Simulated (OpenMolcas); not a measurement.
# GeSiH6 (SMILES [SiH3][GeH3]), step by step, part 2 of 3

OpenMolcas 26.06.

## 5. An energy scan at SC-NEVPT2(2,2)/ANO-RCC-VDZP (DKH2, RICD fitting, pt2 variant SC-NEVPT2) (run 4)

step4.inp reads:

```
* GeH6Si NEVPT2
>>> COPY $CurrDir/step2.RasOrb $Project.RasOrb
>>> ForEach K in (1, 2, 3, 4, 5, 6, 7, 8, 9)

&GATEWAY
 Coord=$CurrDir/point$K.xyz
 Basis=ANO-RCC-VDZP
 Group=NoSym
 RICD

&SEWARD

&RASSCF
 FileOrb=$Project.RasOrb
 Spin=1
 Nactel=2 0 0
 Inactive=25
 Ras2=2
 OrbListing=Nothing

&CASPT2
 SC-NEVPT2
 Frozen=14
>>> EndDo
```

Run with:

```bash
$ export MOLCAS_MEM=1860
$ pymolcas step4.inp > step4.log
```

What it wrote:

```text
--- Start Module: gateway ---

                                              &GATEWAY

                       available to each process: 1.9 GB of memory, 1 thread

++    Symmetry information:
      ---------------------

                    Character Table for C1

                             E
                    a        1  x, y, xy, Rz, z, xz, Ry, yz, Rx, I
--

++    Basis set information:
      ----------------------

      Basis set label: SI.ANO-RCC...4S3P1D.

      Electronic valence basis set:
      ------------------
      Associated Effective Charge  14.000000 au
      Associated Actual Charge     14.000000 au
      Nuclear Model: Point charge

      Shell  nPrim  nBasis  Cartesian Spherical Contaminant
         s      17       4        X
         p      12       3        X
         d       5       1                 X

      Basis set label: GE.ANO-RCC...5S4P2D.

      Electronic valence basis set:
      ------------------
      Associated Effective Charge  32.000000 au
      Associated Actual Charge     32.000000 au
      Nuclear Model: Point charge

      Shell  nPrim  nBasis  Cartesian Spherical Contaminant
         s      20       5        X
         p      17       4        X
         d      11       2                 X

      Basis set label: H.ANO-RCC...2S1P.

      Electronic valence basis set:
      ------------------
      Associated Effective Charge   1.000000 au
      Associated Actual Charge      1.000000 au
      Nuclear Model: Point charge

      Shell  nPrim  nBasis  Cartesian Spherical Contaminant
         s       8       2        X
         p       4       1        X
--

++    Molecular structure info:
      -------------------------

                    ************************************************
                    **** Cartesian Coordinates / bohr, angstrom ****
                    ************************************************

     Center  Label                x              y              z                     x              y              z
        1      SI1             -0.778594       0.582860      -1.533235             -0.412014       0.308436      -0.811353
        2      GE2              1.000988      -0.744174       1.847018              0.529700      -0.393800       0.977400
        3      H3              -3.383014       1.472354      -0.967640             -1.790214       0.779136      -0.512053
[... 4 lines of this table left out ...]
        8      H8              -0.508903      -2.940792       3.004854             -0.269300      -1.556200       1.590100

                    ***************************************
                    *    InterNuclear Distances / bohr    *
                    ***************************************

               1 SI1           2 GE2           3 H3            4 H4            5 H5            6 H6
    1 SI1      0.000000
    2 GE2      4.044013        0.000000
    3 H3       2.809645        5.661693        0.000000
    4 H4       2.809602        5.663035        4.569866        0.000000
    5 H5       2.809312        5.661130        4.569598        4.569816        0.000000
    6 H6       5.749590        2.905995        6.604619        8.068604        6.593071        0.000000
    7 H7       5.749968        2.906236        8.068027        6.596268        6.604356        4.711775
    8 H8       5.751791        2.906111        6.596747        6.608771        8.068754        4.711727

               7 H7            8 H8
    7 H7       0.000000
    8 H8       4.712006        0.000000

                    *******************************************
                    *    InterNuclear Distances / angstrom    *
                    *******************************************

               1 SI1           2 GE2           3 H3            4 H4            5 H5            6 H6
    1 SI1      0.000000
    2 GE2      2.140000        0.000000
    3 H3       1.486800        2.996039        0.000000
    4 H4       1.486777        2.996749        2.418269        0.000000
    5 H5       1.486624        2.995741        2.418127        2.418243        0.000000
    6 H6       3.042552        1.537786        3.495014        4.269721        3.488903        0.000000
    7 H7       3.042752        1.537914        4.269416        3.490595        3.494875        2.493364
    8 H8       3.043717        1.537848        3.490848        3.497211        4.269801        2.493339

               7 H7            8 H8
    7 H7       0.000000
    8 H8       2.493486        0.000000

                    **************************************
                    *    Valence Bond Angles / degree    *
                    **************************************
                          Atom centers                 Phi
                      3 H3       1 SI1      4 H4       108.83
                      3 H3       1 SI1      5 H5       108.83
                      4 H4       1 SI1      5 H5       108.84
                      6 H6       2 GE2      7 H7       108.32
                      6 H6       2 GE2      8 H8       108.32
                      7 H7       2 GE2      8 H8       108.33
--

            Nuclear Potential Energy            185.59709033 au

--- Stop Module: gateway /rc=_RC_ALL_IS_WELL_ ---
--- Module gateway spent 2 seconds ---

--- Start Module: seward ---

                                              &SEWARD

                       available to each process: 1.9 GB of memory, 1 thread

[... 122 lines left out ...]
                                         RASSCF iterations: Energy and convergence statistics
[... 23 lines left out ...]
      conf/sym  11     Coeff  Weight
[... 24 lines left out ...]
      Final state energy(ies):
[... 98 lines left out ...]
      Spin density orbitals for root   1 are written to the SPDORB.1 file
[... 93 lines left out ...]
      Reference energy:       -2390.0397678258
[... 16 lines left out ...]
      Total energy:           -2390.4259238942
[... 288 lines left out ...]
      Convergence after 11 iterations
[... 16 lines left out ...]
      Natural orbitals and occupation numbers for root  1
[... 23 lines left out ...]
::    RASSCF root number  1 Total energy:  -2390.06058143
[... 107 lines left out ...]
 ###    WARNING: User changed nr of frozen orbitals.                         ###
[... 84 lines left out ...]
      Total energy:           -2390.4415727148
[... 15 lines left out ...]
      Reference weight:           0.90007
[... 294 lines left out ...]
      Note: transformation to natural orbitals
[... 12 lines left out ...]
      *                                                    Final results                                                     *
[... 20 lines left out ...]
      Von Neumann Entropy (Root   1) =  0.11164
[... 152 lines left out ...]
      Imaginary shift                            0.00
[... 40 lines left out ...]
      Reference weight:           0.90005
[... 27 lines left out ...]
::    SC-NEVPT2 Root  1     Total energy:  -2390.43378438
[... 283 lines left out ...]
      printout of CI-coefficients larger than  0.05 for root  1
[... 12 lines left out ...]
++    Final optimization conditions:
[... 46 lines left out ...]
      Dipole Moment (debye):
[... 141 lines left out ...]
 Compute H0 matrices for state    1
[... 29 lines left out ...]
  FINAL SC-NEVPT2 RESULT:
[... 213 lines left out ...]
      Nuclear repulsion energy =  136.34599971
[... 91 lines left out ...]
      energy=   -2390.001967
[... 15 lines left out ...]
      RASSCF energy for state  1                  -2390.00196722
[... 105 lines left out ...]
      Natural orbitals for root   1 are written to the RASORB.1 file
[... 92 lines left out ...]
  FINAL PC-NEVPT2 RESULT:
[... 15 lines left out ...]
      Reference energy:       -2390.0019672244
[... 280 lines left out ...]
                                         RASSCF iterations: Energy and convergence statistics
[... 23 lines left out ...]
      conf/sym  11     Coeff  Weight
[... 24 lines left out ...]
      Final state energy(ies):
[... 96 lines left out ...]
      Spin density orbitals for root   1 are written to the SPDORB.1 file
[... 93 lines left out ...]
      Reference energy:       -2389.9768538155
[... 16 lines left out ...]
      Total energy:           -2390.3437205388
[... 288 lines left out ...]
      Convergence after  8 iterations
[... 16 lines left out ...]
      Natural orbitals and occupation numbers for root  1
[... 23 lines left out ...]
::    RASSCF root number  1 Total energy:  -2389.96634002
[... 105 lines left out ...]
 ###    WARNING: User changed nr of frozen orbitals.                         ###
[... 84 lines left out ...]
      Total energy:           -2390.3315843658
[... 15 lines left out ...]
      Reference weight:           0.90258
[... 296 lines left out ...]
      Note: transformation to natural orbitals
[... 12 lines left out ...]
      *                                                    Final results                                                     *
[... 20 lines left out ...]
      Von Neumann Entropy (Root   1) =  0.99367
[... 150 lines left out ...]
      Imaginary shift                            0.00
[... 40 lines left out ...]
      Reference weight:           0.90285
[... 27 lines left out ...]
::    SC-NEVPT2 Root  1     Total energy:  -2390.32850397
[... 284 lines left out ...]
      printout of CI-coefficients larger than  0.05 for root  1
[... 12 lines left out ...]
++    Final optimization conditions:
[... 46 lines left out ...]
      Dipole Moment (debye):
[... 17 lines left out ...]
++    Static properties:
      ------------------

      LoProp Charges per center

                   SI1      GE2      H3       H4       H5       H6       H7       H8
      Nuclear     14.0000  32.0000   1.0000   1.0000   1.0000   1.0000   1.0000   1.0000
      Electronic -13.6685 -31.8129  -1.1105  -1.1105  -1.1105  -1.0624  -1.0624  -1.0624

      Total        0.3315   0.1871  -0.1105  -0.1105  -0.1105  -0.0624  -0.0624  -0.0624
--

      Natural Bond Order analysis for root number:  1

++    Natural Bond Order analysis
      ---------------------------
      Based on LoProp computed density
      -------------------------------------------------------------------------------------
      Atom A       Atom B       Bond Order
      -------------------------------------------------------------------------------------
      NBO located      1.003 non-bonded electrons on atom SI1
      NBO located      0.999 non-bonded electrons on atom SI1
      NBO located      1.000 non-bonded electrons on atom SI1
      NBO located      1.000 non-bonded electrons on atom SI1
      NBO located      1.000 non-bonded electrons on atom SI1
      NBO located      1.006 non-bonded electrons on atom GE2
      NBO located      0.998 non-bonded electrons on atom GE2
      NBO located      0.998 non-bonded electrons on atom GE2
      NBO located      1.002 non-bonded electrons on atom GE2
      NBO located      1.002 non-bonded electrons on atom GE2
      NBO located      0.999 non-bonded electrons on atom GE2
      NBO located      1.000 non-bonded electrons on atom GE2
      NBO located      1.000 non-bonded electrons on atom GE2
      NBO located      1.000 non-bonded electrons on atom GE2
      NBO located      1.000 non-bonded electrons on atom GE2
      NBO located      1.000 non-bonded electrons on atom GE2
      NBO located      1.000 non-bonded electrons on atom GE2
      NBO located      1.000 non-bonded electrons on atom GE2
      NBO located      1.000 non-bonded electrons on atom GE2
      The remaining    9.096 electrons are to be considered as diffuse
--

--

      Average orbitals are written to the RASORB file
      Natural orbitals for root   1 are written to the RASORB.1 file
      Spin density orbitals for root   1 are written to the SPDORB.1 file

--- Stop Module: rasscf /rc=_RC_ALL_IS_WELL_ ---
--- Module rasscf spent 1 second ---

--- Start Module: caspt2 ---

                                              &CASPT2

                       available to each process: 1.9 GB of memory, 1 thread

 ###############################################################################
 ###    WARNING: User changed nr of frozen orbitals.                         ###
 ###############################################################################

++    Wave function specifications:
      -----------------------------

      Number of closed shell electrons          22
      Number of electrons in active shells       2
      Max number of holes in RAS1 space          0
      Max number of electrons in RAS3 space      0
      Number of inactive orbitals               11
      Number of active orbitals                  2
      Number of secondary orbitals              48
      Spin quantum number                      0.0
      State symmetry                             1
      Number of CSFs                             3
      Number of CASSCF root(s) available         1
      NEVPT2 state passed to geometry opt.       1
      A file JOBMIX will be created
      This is a CASSCF or RASSCF reference function
--

++    Orbital specifications:
      -----------------------

      Symmetry species                           1
                                                 a
      Frozen orbitals                           14
      Inactive orbitals                         11
      Active orbitals                            2
      Secondary orbitals                        48
      Deleted orbitals                           0
      Number of basis functions                 75
--

++    NEVPT2 specifications:
      ----------------------

      Type of calculation                        SS-NEVPT2
      Internal contraction for energies          partially and strongly contracted
                                                 (PC-NEVPT2 and SC-NEVPT2)
      Denominator threshold for SC-NEVPT2        1.00E-09
      Fock operator                              state-specific
      0th-order Hamiltonian                      DYALL
      IPEA shift                                 0.00
      Real shift                                 0.00
      Imaginary shift                            0.00
      The input orbitals will be transformed to quasi-canonical
--

--------------------------------------------------------------------------------
 Estimated memory requirements:
  POLY3 :                   250070
  RHS:                      420116
  SIGMA :                   405232
  PRPCTL:                        0
 Available workspace:    232487836

++ NEVPT2 computation for group   1

********************************************************************************
 Multi-State initialization phase begins for group   1
--------------------------------------------------------------------------------
********************************************************************************
 Compute H0 matrices for state    1
--------------------------------------------------------------------------------
--------------------------------------------------------------------------------
 H0 matrices have been computed.

********************************************************************************
  NEVPT2 EQUATION SOLUTION
--------------------------------------------------------------------------------

  Total nr of NEVPT2 parameters:
   Before reduction:      211565
   After  reduction:      205432

 Variance of |WF0>:       1.9514557320
-----------------------------------------------------------------------------------------------------------------------------

  FINAL PC-NEVPT2 RESULT:

      Reference energy:       -2389.9636556532
      E2 (Non-variational):      -0.3643934252
      E2 (Variational):          -0.3643934252
      Total energy:           -2390.3280490784
      Residual norm:              0.0000000000
      Reference weight:           0.90292

      Contributions to the PC-NEVPT2 correlation energy
      Active & Virtual Only:         -0.0000044476
      One Inactive Excited:          -0.0344955662
      Two Inactive Excited:          -0.3298934114

  FINAL SC-NEVPT2 RESULT:

      Reference energy:       -2389.9636556532
      E2 (Non-variational):      -0.3643930982
      E2 (Variational):          -0.3643930982
      Total energy:           -2390.3280487514
      Residual norm:              0.0000000000
      Reference weight:           0.90292

      Contributions to the SC-NEVPT2 correlation energy
      Active & Virtual only:         -0.0000044603
      One Inactive Excited:          -0.0344952311
      Two Inactive Excited:          -0.3298934067

   (Skip denominator check etc. with SC-NEVPT2 wavefunction)

   (Skipping property calculation,
    use PROP keyword to activate)
--

  Total SC-NEVPT2 energies:
::    SC-NEVPT2 Root  1     Total energy:  -2390.32804875

  A NEW JOBIPH FILE NAMED 'JOBMIX' IS PREPARED.
********************************************************************************
--- Stop Module: caspt2 /rc=_RC_ALL_IS_WELL_ ---

>>> END FOREACH

.##################.
.# Happy landing! #.
.##################.

    Timing: Wall=63.24 User=55.81 System=7.31
```

Wall time 64 s (1 thread of Arm Neoverse V1, shared host); peak memory 0.25 GiB.

The scan, from its lowest point:

```tsv
Ge2–Si1 (Å)	energy (kJ/mol)
2.140	41.0
2.378	0.0
2.616	20.4
2.972	89.4
3.448	183.1
4.042	256.8
4.756	288.7
5.707	296.8
7.134	298.0
```

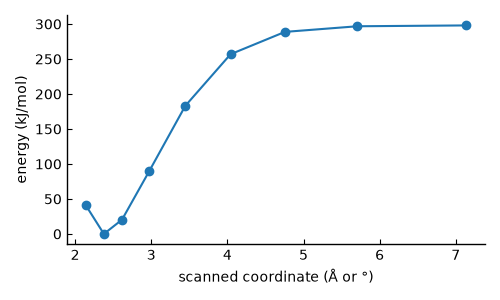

Energy along the scan.

[end of part 2 of 3]
